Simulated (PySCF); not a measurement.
```json
{"atom": "B", "x (Å)": "-1.7335", "y (Å)": "3.3013", "z (Å)": "1.0645"}
{"atom": "O", "x (Å)": "-1.2878", "y (Å)": "2.2198", "z (Å)": "0.5086"}
{"atom": "B", "x (Å)": "-0.8101", "y (Å)": "1.1384", "z (Å)": "-0.0438"}
{"atom": "C", "x (Å)": "-1.6305", "y (Å)": "-0.1531", "z (Å)": "-0.0730"}
{"atom": "C", "x (Å)": "-2.2593", "y (Å)": "-1.1885", "z (Å)": "-0.1076"}
{"atom": "Si", "x (Å)": "-3.2171", "y (Å)": "-2.7689", "z (Å)": "-0.1544"}
{"atom": "C", "x (Å)": "0.6611", "y (Å)": "1.1323", "z (Å)": "-0.6964"}
{"atom": "C", "x (Å)": "1.5541", "y (Å)": "0.0429", "z (Å)": "-0.1088"}
{"atom": "O", "x (Å)": "2.8124", "y (Å)": "0.0834", "z (Å)": "-0.7482"}
{"atom": "C", "x (Å)": "3.7153", "y (Å)": "-0.8591", "z (Å)": "-0.2390"}
{"atom": "H", "x (Å)": "-1.5334", "y (Å)": "3.4895", "z (Å)": "2.2128"}
{"atom": "H", "x (Å)": "-2.3332", "y (Å)": "4.0857", "z (Å)": "0.4177"}
{"atom": "H", "x (Å)": "-4.4642", "y (Å)": "-2.5313", "z (Å)": "-0.8860"}
{"atom": "H", "x (Å)": "-3.4963", "y (Å)": "-3.1714", "z (Å)": "1.2270"}
{"atom": "H", "x (Å)": "-2.4077", "y (Å)": "-3.7872", "z (Å)": "-0.8299"}
{"atom": "H", "x (Å)": "1.1598", "y (Å)": "2.0932", "z (Å)": "-0.5623"}
{"atom": "H", "x (Å)": "0.5956", "y (Å)": "0.9549", "z (Å)": "-1.7720"}
{"atom": "H", "x (Å)": "1.0908", "y (Å)": "-0.9463", "z (Å)": "-0.2516"}
{"atom": "H", "x (Å)": "1.6847", "y (Å)": "0.1979", "z (Å)": "0.9748"}
{"atom": "H", "x (Å)": "3.9103", "y (Å)": "-0.6884", "z (Å)": "0.8282"}
{"atom": "H", "x (Å)": "4.6411", "y (Å)": "-0.7435", "z (Å)": "-0.7991"}
{"atom": "H", "x (Å)": "3.3375", "y (Å)": "-1.8823", "z (Å)": "-0.3630"}
```

Geometry: GFN2-xTB.

All numbers below come from PySCF 2.14.0, PBE0/pcSseg-1, SCF density, gas phase, non-relativistic.

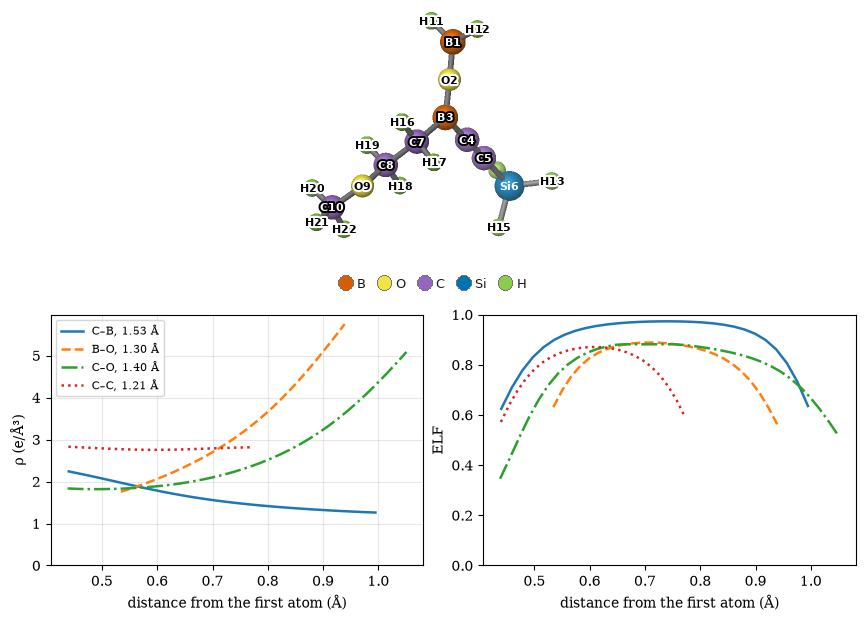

C5H12B2O2Si. Total electron density and ELF along straight lines between neighbouring atoms. The curves leave out the atomic cores. The structure is drawn too.

> What can be read from the curves?

C–B (1.53 Å): ρ at the midpoint is about 1.5 e/Å³; the ELF peaks at about 1 between the atoms; localised, covalent bonding.
B–O (1.30 Å): ρ at the midpoint is about 2.3 e/Å³; the ELF peaks at about 0.90 between the atoms; a polar covalent bond.
C–O (1.40 Å): the density is about 2.1 e/Å³ at the midpoint, with its minimum of 1.8 e/Å³ about 0.5 Å from C; the ELF peaks at about 0.90 between the atoms; a polar covalent bond.
C–C (1.21 Å): ρ is about 2.8 e/Å³ halfway; the ELF peaks at about 0.85 between the atoms; a short, multiple covalent bond.

Timing: the PBE0/pcSseg-1 NMR shielding run behind this (22 atoms in its input) needed 84 s of wall time on one thread of Arm Neoverse V1, with a peak memory of 1.1 GiB. The host was shared with other jobs, which can slow a run.
